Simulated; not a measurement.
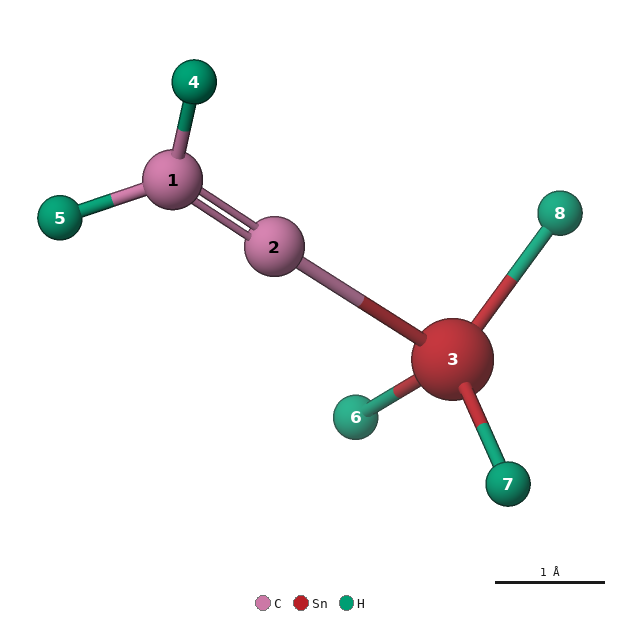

Numbered structure. State: charge +1, singlet. Computed geometry: PBE0-D4/def2-TZVP optimisation. No frequency run is at hand to confirm it as a minimum.

List the bonds and their lengths.

```csv
bond,length (Å)
C1–C2,1.267
C1–H4,1.096
C1–H5,1.096
C2–Sn3,2.222
Sn3–H6,1.690
Sn3–H7,1.684
Sn3–H8,1.690
```

Timing: the PBE0-D4/def2-TZVP relaxation behind this (8 atoms in its input) took 42 s on 2 threads of Arm Neoverse N1. The host was shared with other jobs. The program was a development build.
